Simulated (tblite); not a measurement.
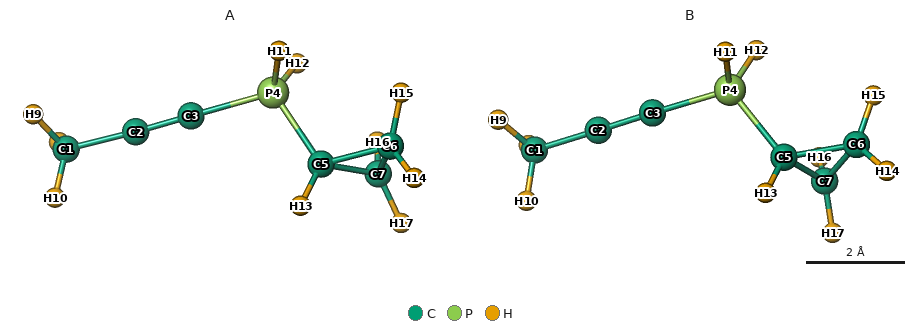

Two geometries of C₆H₁₀P (charge +1), drawn at one scale. One is the start of a relaxation, the other its converged end. The picture is a ball-and-stick view, seen at a tilt.

Level of theory: tblite, GFN2-xTB geometry optimisation, gas phase. 

Which one is relaxed?

Answer. Structure B is the relaxed one. Over 116 geometry steps the energy falls by 0.500 eV. An H atom moves most after the best rigid fit: 0.62 Å. By element the largest moves are H 0.62 Å, P 0.33 Å, C 0.32 Å. Among the contacts that change: C–C 1.490 → 1.424 Å, C–P 1.771 → 1.723 Å, H–P 1.425 → 1.380 Å, C–H 1.121 → 1.081 Å. Among the angles between lasting bonds that change: C–C–H 111.1° → 118.9°, P–C–H 121.1° → 113.9°, H–C–H 115.8° → 109.0°. Groups turn about C–P by about 25°.
